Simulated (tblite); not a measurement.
**C$_{6}$HF$_{5}$O (charge +1): frequency calculation**

C$_{6}$HF$_{5}$O, charge +1, multiplicity 2, computed with GFN2-xTB harmonic vibrations, gas phase (tblite 0.8.0).

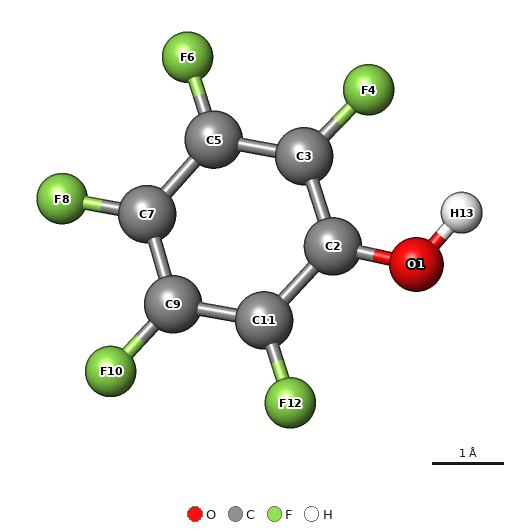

Figure 1. The structure (ball-and-stick view, seen at a tilt; atoms are numbered from 1 in the order of the input).

**Input file**
```
{"job": {"kind": "ir", "xc": "GFN2-xTB", "basis": "xTB"}, "charge": 1, "multiplicity": 2}
O      1.906885    -1.569023     0.067252
C      0.909379    -0.754761     0.027944
C      1.051004     0.664904    -0.076439
F      2.287852     1.129992    -0.137045
C     -0.046212     1.504619    -0.111364
F      0.085966     2.801350    -0.206001
C     -1.356012     0.944039    -0.042932
F     -2.387963     1.730917    -0.073723
C     -1.535170    -0.455799     0.058741
F     -2.748748    -0.944054     0.119238
C     -0.427640    -1.292382     0.093169
F     -0.559403    -2.589625     0.185859
H      2.803528    -1.172239     0.020117
```

The first line tells a small driver script what to run in tblite; the rest is the geometry in Å.

Command:
```bash
OMP_NUM_THREADS=1 python <driver script> task.json out
```

**Log**
```
mode    cm-1     km/mol
  1     102.4      3.92
  2     110.8      0.02
  3     150.9      1.07
  4     206.3     15.61
  5     237.4      2.76
  6     238.0      0.39
  7     254.5      6.30
  8     304.0     17.79
  9     314.6      5.10
 10     381.1      6.39
 11     388.5      0.67
 12     402.6      0.87
 13     412.2      3.96
 14     549.1     25.45
 15     563.9      0.37
 16     580.4      5.11
 17     620.8      0.45
 18     642.9    191.31
 19     657.4      5.74
 20     731.5     15.10
 21     957.0    167.03
 22    1008.7     43.64
 23    1107.0    296.31
 24    1170.5     87.48
 25    1201.2      3.69
 26    1276.8     60.64
 27    1299.7     12.07
 28    1309.3     61.69
 29    1433.4    754.33
 30    1471.6    280.56
 31    1504.4    421.87
 32    1549.9      7.86
 33    3249.9    362.11
ZPE 157.839  H(298)-E 187.316  G(298)-E 62.511 kJ/mol  S 418.60 J/(mol K)
```

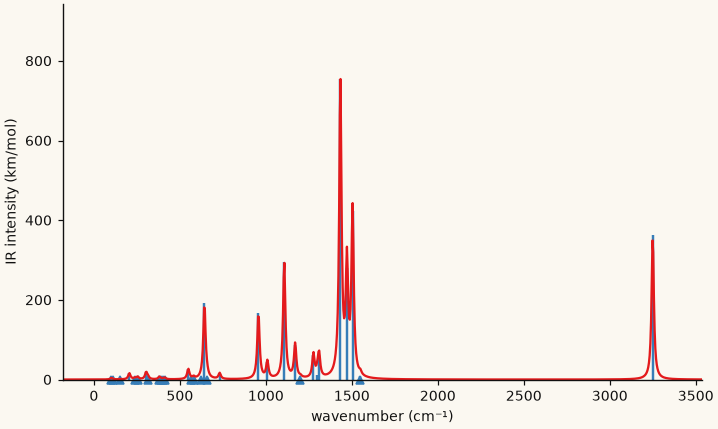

Figure 2. Harmonic infrared spectrum, unscaled: sticks (degenerate modes added up, dark ones marked on the axis) with a Lorentzian envelope of 16 cm⁻¹ full width, scaled to the tallest stick. 33 modes from 102 to 3250 cm⁻¹, none imaginary. The strongest line is at 1433 cm⁻¹ (754 km/mol).

**Summary**

| quantity | value |
| --- | --- |
| outcome | converged |
| total energy | −1101.9905 eV |
| zero-point energy | 37.7240 kcal/mol |
| hardware | 1 CPU thread, shared host |
| wall time | 0.62 s |
| peak memory | 0.34 GiB |
